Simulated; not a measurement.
# MnCu5: a trial structure relaxed, part 2 of 3

The task: take a trial cell of MnCu5 to zero force and stress.

DFT PBE, scalar-relativistic, plane waves, PAW. The steps go on from the part before.

## Step 4: Final relaxation

The end of the coarse run is made exact in the group found at a tolerance of 0.06 Å and reduced to its primitive cell.

Contents of input.yaml:

```yaml
crystal:
  lattice:
    - [2.6510331543, 0.0, 0.0]
    - [0.0, 2.6510331543, 0.0]
    - [0.0, 0.0, 10.4775924439]
  atoms:
    - { symbol: Mn, position: [0.5, 0.5, 0.5], spin: 3.5 }
    - { symbol: Cu, position: [0.0, 0.0, 0.0] }
    - { symbol: Cu, position: [0.5, 0.5, 0.1632161583] }
    - { symbol: Cu, position: [0.0, 0.0, 0.3282003767] }
    - { symbol: Cu, position: [0.0, 0.0, 0.6717996233] }
    - { symbol: Cu, position: [0.5, 0.5, 0.8367838417] }
basis:
  ecutwfc: 420
kpoints:
  mp_grid: { grid: [14, 14, 4] }
hamiltonian:
  xc: pbe
scf:
  occupations: { method: gaussian, width: 0.1 }
output:
  forces: true
  stress: true
  eigenvalues: true
  populations: true
  write_density: true
  write_potential: true
  elf: true
  volumetric_format: npy
magnetization:
  spin_polarized: true
relax:
  adjacent_minimum: "off"
  f_tol: 0.01
  max_steps: 80
  cell: { stress_tol: 0.05 }
```

Started as:

```
dft run input.yaml --threads 1 --pin off --max-ram 2560MiB --backend cpu --events-out ev --progress --plain --runs-dir out
```

The log of the run:

```text
Warning: RAYON_NUM_THREADS=1 ignored (pool sized by the plan → 1); use --threads N
Engine: dft, x86_64-unknown-linux-gnu
Pseudopotentials: kind: paw
Pseudopotential: Mn, paw, valence charge 15, recommended cutoff 420 eV (normal), Mn.paw
Pseudopotential: Cu, paw, valence charge 19, recommended cutoff 420 eV (normal), Cu.paw
Functional definition: PBE
  parameter kappa = 0.804
  parameter beta = 0.06672455060314922
  exchange = pbe_x(kappa = kappa, mu = beta*pi^2/3)
  correlation = pbe_c(beta = beta)
Crystal: 6 atoms, lattice volume = 73.636 Å³
Basis set: ecut = 420 eV, 1463 PW (Γ), exchange–correlation on 36×36×144 points (8 copies of the dense FFT grid, shifted against one another)
Bands: 69, of which v1, the nominal top of the filled ones, is band 55 counted from 1 (54 counted from 0)
Symmetry: 16 space group operations
Space group: P4/mmm (ITA 123), of the structure as read, at distance tolerance 4.2e-5 Å
Magnetic group: BNS 123.339 (UNI 999), of the structure as read, at distance tolerance 4.2e-5 Å
k-points: 108 of 784
Non-local potential: Mn, projectors of the file, l = 0: 3, l = 1: 2, l = 2: 3, l = 3: 1
Non-local potential: Cu, projectors of the file, l = 0: 3, l = 1: 2, l = 2: 3, l = 3: 1
PAW form: soft (Blöchl's): semilocal exchange-correlation on the pseudo side does not see the compensation charge
PAW one-centre angular grid: Mn, 590 points (default); XC on 64 Gauss nodes
PAW one-centre angular grid: Cu, 590 points (default); XC on 64 Gauss nodes
Initial density: superposition of atomic densities (chi_scale 0.1, normalization cell)
Starting moments: Σ|m| = 3.5 μB on 1 of 6 sites
Initial wavefunctions: pseudopotential atomic-orbital guess
Functional: x = pbe(κ = 0.804, μ = 0.2195149727645171), c = pbe(β = 0.06672455060314922)
SCF iter   1: F=—  HF=-37029.202411 eV  |F-HF|=—  |Δ(HF+E_count)|=         —  Δρ=1.57e-1 (↑1.37e-1 ↓1.57e-1)  dr2=5.67e1  dr2_m=1.74e-1  M=3.271 μB ∫|m|=3.490 μB  β_m=0.30  ethr=3.10e-3  ⟨swp⟩=4.5  Hψ=45052  notcnv=0  defer=289
Mixer restart at iter 1: flushing history
preconditioner: auto → Kerker (q_TF=auto, 2.917 Å⁻¹)  [metal: Δε(μ)=0.004 eV  Ē_g=8.790 eV  σ=0.100 eV  W_gap=0.02  n_scr=28 (ndim 8)  ℏωp=34.1 eV  f_vac=0.000  D(μ)=4.09/eV (n_scr^D=38)]
spin=Collinear: Kerker preconditioning applied to the charge; magnetization (m = ρ↑ − ρ↓) channel mixes plain (no charge-response kernel on spin).
SCF iter   2: F=—  HF=-37025.597973 eV  |F-HF|=—  |Δ(HF+E_count)|=    3.60e0  Δρ=2.44e-2 (↑1.93e-2 ↓2.44e-2)  dr2=4.35e0  dr2_m=4.44e-2  M=3.329 μB ∫|m|=3.512 μB  β_m=0.31  ethr=3.10e-3  ⟨swp⟩=3.0  Hψ=32078  notcnv=0  defer=1477
SCF iter   3: F=—  HF=-37024.876454 eV  |F-HF|=—  |Δ(HF+E_count)|=   7.22e-1  Δρ=3.35e-2 (↑2.59e-2 ↓3.35e-2)  dr2=6.52e0  dr2_m=2.88e-2  M=3.302 μB ∫|m|=3.524 μB  β_m=0.41  ethr=3.10e-3  ⟨swp⟩=2.8  Hψ=24098  notcnv=0  defer=1493
SCF iter   4: F=—  HF=-37024.160491 eV  |F-HF|=—  |Δ(HF+E_count)|=   7.16e-1  Δρ=9.15e-3 (↑8.17e-3 ↓9.15e-3)  dr2=1.44e0  dr2_m=2.49e-3  M=3.258 μB ∫|m|=3.517 μB  β_m=0.59  ethr=3.10e-3  ⟨swp⟩=2.0  Hψ=16906  notcnv=0  defer=1493
SCF iter   5: F=—  HF=-37024.266330 eV  |F-HF|=—  |Δ(HF+E_count)|=   1.06e-1  Δρ=1.72e-2 (↑1.48e-2 ↓1.72e-2)  dr2=1.03e0  dr2_m=3.95e-3  M=3.263 μB ∫|m|=3.512 μB  β_m=0.49  ethr=1.31e-3  ⟨swp⟩=2.2  Hψ=22023  notcnv=0  defer=1462
SCF iter   6: F=—  HF=-37024.215384 eV  |F-HF|=—  |Δ(HF+E_count)|=   5.09e-2  Δρ=7.86e-3 (↑6.36e-3 ↓7.86e-3)  dr2=7.86e-2  dr2_m=5.04e-3  M=3.330 μB ∫|m|=3.565 μB  β_m=0.47  ethr=9.33e-4  ⟨swp⟩=2.0  Hψ=21663  notcnv=0  defer=1464
SCF iter   7: F=—  HF=-37024.225741 eV  |F-HF|=—  |Δ(HF+E_count)|=         —  Δρ=9.50e-3 (↑6.97e-3 ↓9.50e-3)  dr2=1.04e-2  dr2_m=4.45e-2  M=3.486 μB ∫|m|=3.721 μB  β_m=0.47  ethr=7.15e-5  ⟨swp⟩=2.0  Hψ=24244  notcnv=0  defer=1445
SCF iter   8: F=—  HF=-37024.228308 eV  |F-HF|=—  |Δ(HF+E_count)|=   2.57e-3  Δρ=6.87e-3 (↑5.23e-3 ↓6.87e-3)  dr2=9.17e-3  dr2_m=2.34e-2  M=3.517 μB ∫|m|=3.757 μB  β_m=0.47  ethr=9.43e-6  ⟨swp⟩=2.0  Hψ=20396  notcnv=0  defer=1445
SCF iter   9: F=—  HF=-37024.238817 eV  |F-HF|=—  |Δ(HF+E_count)|=   1.05e-2  Δρ=6.10e-3 (↑5.18e-3 ↓6.10e-3)  dr2=4.64e-2  dr2_m=5.80e-3  M=3.583 μB ∫|m|=3.830 μB  β_m=0.46  ethr=8.34e-6  ⟨swp⟩=2.0  Hψ=28137  notcnv=0  defer=1445
SCF iter  10: F=—  HF=-37024.231814 eV  |F-HF|=—  |Δ(HF+E_count)|=   7.00e-3  Δρ=1.04e-3 (↑7.13e-4 ↓1.04e-3)  dr2=2.12e-3  dr2_m=1.11e-4  M=3.610 μB ∫|m|=3.864 μB  β_m=0.73  ethr=8.34e-6  ⟨swp⟩=2.0  Hψ=25630  notcnv=0  defer=1445
SCF iter  11: F=—  HF=-37024.232233 eV  |F-HF|=—  |Δ(HF+E_count)|=   4.19e-4  Δρ=6.42e-4 (↑4.69e-4 ↓6.42e-4)  dr2=5.48e-4  dr2_m=8.20e-5  M=3.606 μB ∫|m|=3.862 μB  β_m=0.86  ethr=1.93e-6  ⟨swp⟩=1.9  Hψ=20662  notcnv=0  defer=1445
SCF iter  12: F=—  HF=-37024.232312 eV  |F-HF|=—  |Δ(HF+E_count)|=   7.95e-5  Δρ=4.60e-4 (↑1.71e-4 ↓4.60e-4)  dr2=3.57e-4  dr2_m=4.04e-5  M=3.608 μB ∫|m|=3.867 μB  β_m=0.93  ethr=4.98e-7  ⟨swp⟩=2.0  Hψ=25756  notcnv=0  defer=1445
SCF iter  13: F=—  HF=-37024.232345 eV  |F-HF|=—  |Δ(HF+E_count)|=   3.25e-5  Δρ=1.83e-4 (↑1.62e-4 ↓1.83e-4)  dr2=5.21e-5  dr2_m=1.68e-5  M=3.607 μB ∫|m|=3.865 μB  β_m=0.88  ethr=3.24e-7  ⟨swp⟩=1.7  Hψ=16550  notcnv=0  defer=1445
SCF iter  14: F=—  HF=-37024.232358 eV  |F-HF|=—  |Δ(HF+E_count)|=   1.31e-5  Δρ=1.40e-4 (↑1.37e-4 ↓1.40e-4)  dr2=6.22e-5  dr2_m=3.16e-7  M=3.606 μB ∫|m|=3.865 μB  β_m=0.69  ethr=4.73e-8  ⟨swp⟩=2.0  Hψ=22258  notcnv=0  defer=1445
SCF iter  15: F=—  HF=-37024.232353 eV  |F-HF|=—  |Δ(HF+E_count)|=   5.07e-6  Δρ=4.65e-5 (↑4.65e-5 ↓2.71e-5)  dr2=5.23e-6  dr2_m=1.11e-7  M=3.607 μB ∫|m|=3.866 μB  β_m=0.67  ethr=4.73e-8  ⟨swp⟩=2.4  Hψ=18864  notcnv=0  defer=1445
SCF iter  16: F=—  HF=-37024.232353 eV  |F-HF|=—  |Δ(HF+E_count)|=   1.54e-8  Δρ=1.97e-5 (↑1.97e-5 ↓1.82e-5)  dr2=5.32e-7  dr2_m=8.13e-8  M=3.608 μB ∫|m|=3.866 μB  β_m=0.68  ethr=4.75e-9  ⟨swp⟩=2.0  Hψ=22333  notcnv=0  defer=1445
SCF iter  17: F=—  HF=-37024.232353 eV  |F-HF|=—  |Δ(HF+E_count)|=   6.32e-8  Δρ=8.63e-6 (↑8.63e-6 ↓8.03e-6)  dr2=1.76e-7  dr2_m=3.60e-9  M=3.608 μB ∫|m|=3.866 μB  β_m=0.76  ethr=4.84e-10  ⟨swp⟩=2.0  Hψ=19881  notcnv=0  defer=1445
SCF iter  18: F=—  HF=-37024.232353 eV  |F-HF|=—  |Δ(HF+E_count)|=   4.17e-8  Δρ=1.31e-5 (↑1.26e-5 ↓1.31e-5)  dr2=4.14e-7  dr2_m=1.24e-9  M=3.608 μB ∫|m|=3.866 μB  β_m=0.55  ethr=1.60e-10  ⟨swp⟩=2.0  Hψ=26164  notcnv=0  defer=1445  recentre
SCF iter  19: F=-37024.232353 eV  HF=-37024.232353 eV  |F-HF|=5.78e-8  |Δ(HF+E_count)|=   4.97e-8  Δρ=5.26e-6 (↑4.73e-6 ↓5.26e-6)  dr2=5.03e-8  dr2_m=1.03e-9  M=3.608 μB ∫|m|=3.866 μB  ethr=9.09e-11  ⟨swp⟩=11.7  Hψ=110171  notcnv=0
SCF 1 converged in 19 iterations: F = -37024.232353 eV  dr2 = 5.03e-8
relax step   1: F+E_penalty+E_count = -37024.23235269 eV  Δ(F+E_penalty+E_count) = +0.000e0 eV  max|allowed force component| = 2.400e-2 eV/Å  Δτ_max = 0.0000 Å  P = +0.646 GPa  Ω = 73.636 Å³  (19 SCF iters, dr2 threshold 1.00e-7 eV, accepted)
[... 19 lines left out ...]
relax step   2: F+E_penalty+E_count = -37024.23335726 eV  Δ(F+E_penalty+E_count) = -1.005e-3 eV  max|allowed force component| = 8.786e-3 eV/Å  Δτ_max = 0.0020 Å  P = +0.292 GPa  Ω = 73.834 Å³  energy of the carried Pulay correction = -1.296e-4 eV  (11 SCF iters, dr2 threshold 6.00e-7 eV, accepted)
[... 20 lines left out ...]
relax step   3: F+E_penalty+E_count = -37024.23420734 eV  Δ(F+E_penalty+E_count) = -8.501e-4 eV  max|allowed force component| = 8.330e-3 eV/Å  Δτ_max = 0.0013 Å  P = -0.119 GPa  Ω = 74.055 Å³  energy of the carried Pulay correction = -2.746e-4 eV  (14 SCF iters, dr2 threshold 6.00e-7 eV, accepted)
[... 18 lines left out ...]
relax step   4: F+E_penalty+E_count = -37024.23448606 eV  Δ(F+E_penalty+E_count) = -2.787e-4 eV  max|allowed force component| = 5.752e-3 eV/Å  Δτ_max = 0.0012 Å  P = -0.112 GPa  Ω = 74.037 Å³  energy of the carried Pulay correction = -2.627e-4 eV  (13 SCF iters, dr2 threshold 9.69e-8 eV, accepted)
[... 17 lines left out ...]
relax step   5: F+E_penalty+E_count = -37024.23460307 eV  Δ(F+E_penalty+E_count) = -1.170e-4 eV  max|allowed force component| = 4.419e-4 eV/Å  Δτ_max = 0.0012 Å  P = -0.001 GPa  Ω = 73.963 Å³  energy of the carried Pulay correction = -2.142e-4 eV  (12 SCF iters, dr2 threshold 4.83e-8 eV, accepted)
[... 16 lines left out ...]
relax step   6: F+E_penalty+E_count = -37024.23480889 eV  Δ(F+E_penalty+E_count) = -2.058e-4 eV  max|allowed force component| = 4.433e-4 eV/Å  Δτ_max = 0.0000 Å  P = -0.005 GPa  Ω = 73.963 Å³  stress off target by 6.21e-3 GPa  SCF on the basis re-selected at this cell (its energy is not comparable with the rows above)  (11 SCF iters)
basis re-selected at this cell: Δ(F+E_penalty+E_count) = -2.058e-4 eV, ΔP = -0.004 GPa vs the last step (what re-selecting the basis moved, of the pressure what is left beyond the Pulay correction that the steps carried, after the strain that the cell walked since its last selection, with what the two solves' SCF thresholds leave and, on support functions, any second-order correction that the steps lacked; it is no measure of the basis error at this ecutwfc). This SCF's stress stands 6.21e-3 GPa from its target on what of the cell is left free (relax.cell.stress_tol is 5.00e-2 GPa) and its largest allowed force component is 4.43e-4 eV/Å (relax.f_tol is 1.00e-2 eV/Å): within both
SCF converged after 11 iterations
Magnetization: 3.6184 μB (56.8092 up, 53.1908 down)
Absolute magnetization: 3.8773 μB (∫|ρ↑−ρ↓|, with the PAW one-centre terms)
Spin contamination: 0.2276 ħ² per cell (⟨S²⟩ above its minimum at these occupations)
Per-site moments (μB) at R_I (Å): [(3.3516886153676047, 1.076783047264186), (0.004334121364247872, 1.0509093955359399), (-0.0013053970876849247, 1.0509093955359399), (0.08023296243714595, 1.0552967940255908), (0.08023296243714595, 1.0552967940255906), (-0.0013053970876851328, 1.0509093955359408)]
Free energy (F): -37024.234809 eV
Harris-Foulkes:  -37024.234809 eV  (|F-HF|=7.28e-12)
Internal energy: -37024.218508 eV  (E = F + TS)
E sigma→0 (E₀):  -37024.226659 eV
Entropy (-TS):   -0.016301 eV (-2.717 meV/atom)
Fermi energy:    16.259026 eV
--- Per-component energies (eV) ---
  E_band       = -2061.217949
  E_kinetic    = 1801.190383
  E_local      = -22900.467834  (includes V_loc(G=0)·N_el)
  E_nonlocal   = 2192.085614
  E_hartree    = 10062.398467
  E_xc         = -560.371284
  E_vxc        = -721.858742  (∫ρ·V_xc dr)
  E_paw        = -9614.484546  (= ΣΔE_a)
  E_vpaw       = -2556.965751  (= ΣTr[D̂ρ^β])
  E_aug_tail   = 0.001360  (compensation charges beyond the density's cutoff)
  E_ewald      = -18004.570668
  E_smearing   = -0.016301  (= −TS)
  E_closure    = 0.000000  (closes the sum)
  Σ components = -37024.234809   (vs F -37024.234809, Δ=0.00e0)
--- Forces (eV/Å), atoms counted from 1 ---
  atom   1  Mn     0.00000000     0.00000000     0.00000000
  atom   2  Cu    -0.00000000    -0.00000000     0.00000000
  atom   3  Cu     0.00000000     0.00000000    -0.00003370
  atom   4  Cu     0.00000000     0.00000000     0.00044333
  atom   5  Cu     0.00000000     0.00000000    -0.00044333
  atom   6  Cu     0.00000000     0.00000000     0.00003370
  max |Σ_I F_I| component: 5.42e-20 eV/Å
--- Stress (GPa, compression-positive) ---
       -0.006212       0.000000       0.000000
        0.000000      -0.006212       0.000000
        0.000000       0.000000      -0.002673
  P = ⅓ Tr σ = -0.0050 GPa (-0.050 kbar)
--- Band table (eV; the first three rows and the last of 216) ---
  k-point 0 ↑: bands = ["-96.5074", "-96.5074", "-96.2648", "-96.2592", "-96.2510", "-64.3895", "-53.8808", "-53.8808", "-53.8458", "-53.8458", "-53.8457", "-53.8457", "-53.6674", "-53.6383", "-53.6242", "-53.6242", "-53.6059", "-53.6059", "-53.5986", "-53.5906", "-53.5906", "-33.2091", "-32.9873", "-32.9873", "7.1378", "8.4290", "8.6604", "11.1975", "11.2450", "11.4993", "11.8801", "12.2303", "12.3052", "13.0312", "13.1748", "13.2087", "13.2087", "13.4201", "13.4201", "13.5291", "13.6153", "13.6153", "13.8255", "13.9277", "14.0042", "14.0664", "14.1550", "14.2099", "14.2099", "14.2372", "14.4013", "14.4926", "14.5647", "14.5647", "14.5849", "14.9099", "15.3411", "15.3411", "15.6305", "18.5352", "24.3833", "28.1498", "28.1498", "30.0560", "30.0560", "30.3708", "30.3708", "30.8593", "31.1073"]
[... 3 lines left out ...]
--- Relaxed structure (5 steps of the walk, 5 accepted, 1 SCFs on fresh bases) ---
  F+E_penalty+E_count = -37024.23480889 eV   max|allowed force component| = 4.433e-4 eV/Å   (the final SCF, on the basis selected at the relaxed cell)
  cell:  # Å, volume = 73.9628 Å³
    - [2.6391252203115, 1.9033196483124808e-36, 0.0]
    - [1.9033196483124808e-36, 2.6391252203115, 0.0]
    - [0.0, 0.0, 10.619234007702897]
  atoms:
    - { symbol: Mn, position: [0.49999999999999994, 0.49999999999999994, 0.4999999999999999] }
    - { symbol: Cu, position: [2.4594469224141283e-36, -1.4898572703085587e-36, -2.5869544418019453e-21] }
    - { symbol: Cu, position: [0.49999999999999994, 0.49999999999999994, 0.16332445618317395] }
    - { symbol: Cu, position: [-4.067546833223367e-36, -3.547279215020378e-37, 0.32811663983686257] }
    - { symbol: Cu, position: [-4.067546833223367e-36, 3.547279215020377e-37, 0.6718833601631372] }
    - { symbol: Cu, position: [0.49999999999999994, 0.49999999999999994, 0.8366755438168257] }
--- Löwdin populations: 6 sites ---
  site symbol       q [e]    m [muB]
     0     Mn     14.7532     3.5857
     1     Cu     18.8356     0.0099
     2     Cu     18.8520    -0.0172
     3     Cu     18.8276     0.0529
     4     Cu     18.8276     0.0529
     5     Cu     18.8520    -0.0172
  spilling = 0.009562 (of n_electrons = 110.000000)
```

Wall time 18 min (1 thread of Intel Xeon at 2.50GHz (Skylake/Cascade Lake), shared host); peak memory 1 GiB.

Step by step:

| step | energy from step 1 (eV/cell) | largest force component (eV/Å) | pressure (GPa) | volume (Å³) |
| --- | --- | --- | --- | --- |
| 1 | 0.0000 | 0.0240 | 0.65 | 73.64 |
| 2 | -0.0010 | 0.0088 | 0.29 | 73.83 |
| 3 | -0.0019 | 0.0083 | -0.12 | 74.06 |
| 4 | -0.0021 | 0.0058 | -0.11 | 74.04 |
| 5 | -0.0022 | 0.0004 | 0.00 | 73.96 |
| 6 | -0.0025 | 0.0004 | -0.01 | 73.96 |

Step 1 is the start. Step 6 repeats the geometry before it on a plane-wave basis chosen anew for that cell, so its energy need not be comparable with the rows above.

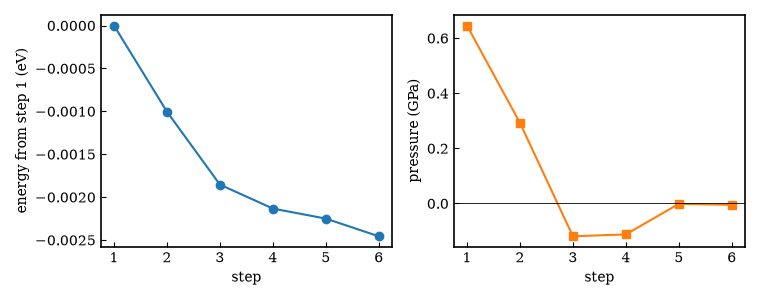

Energy and pressure along the relaxation.

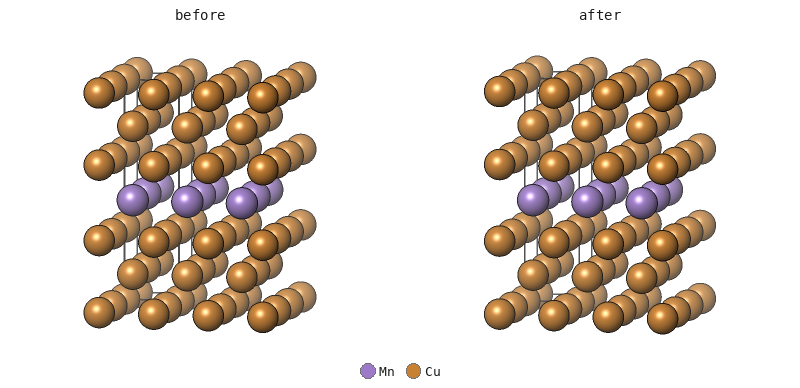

The structure before (left) and after (right) the relaxation, drawn at the same scale.

|  | before | after | change |
| --- | --- | --- | --- |
| a (Å) | 2.651 | 2.639 | -0.4 % |
| b (Å) | 2.651 | 2.639 | -0.4 % |
| c (Å) | 10.478 | 10.619 | +1.4 % |
| volume (Å³/atom) | 12.27 | 12.33 | +0.4 % |
| shortest distance (Å) | 2.537 | 2.548 | +0.4 % |
| space group (0.01 Å) | P4/mmm | P4/mmm | same |

Forces and stress were held to the start's 16 operations: a distortion of lower symmetry was not tested.

Per atom:

| atom | moment in the atom's sphere (μB) | Löwdin electrons |
| --- | --- | --- |
| Mn1 | 3.35 | 14.75 |
| Cu2 | 0.00 | 18.84 |
| Cu3 | 0.00 | 18.85 |
| Cu4 | 0.08 | 18.83 |
| Cu5 | 0.08 | 18.83 |
| Cu6 | 0.00 | 18.85 |

The Löwdin counts miss 1.05 of the 110 electrons, which the atomic orbitals do not span, so they are no charges.

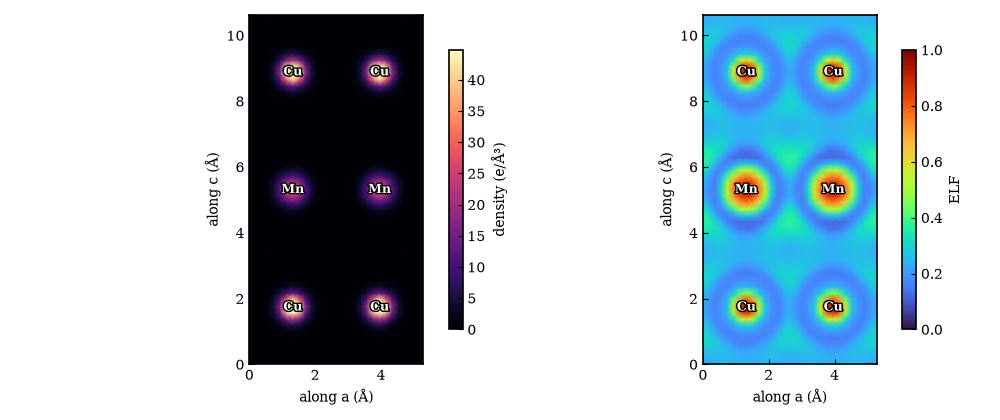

Density (left) and ELF (right) in a lattice plane of the grid's cell (edges 2.64 and 10.62 Å, at 0.500 of the third edge), which holds Mn and Cu. Only atoms in the plane are labelled; the density scale stops at 44.79 e/Å³. Both are smooth fields of the valence electrons: close to the nuclei they are not physical.

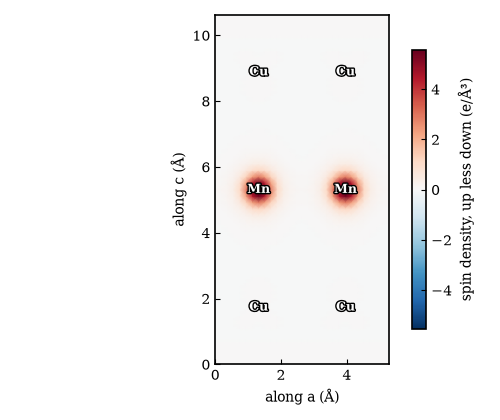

Spin density in a lattice plane of the grid's cell (edges 2.64 and 10.62 Å, at 0.500 of the third edge), which holds Mn and Cu.

(Continued in part 3 of 3.)
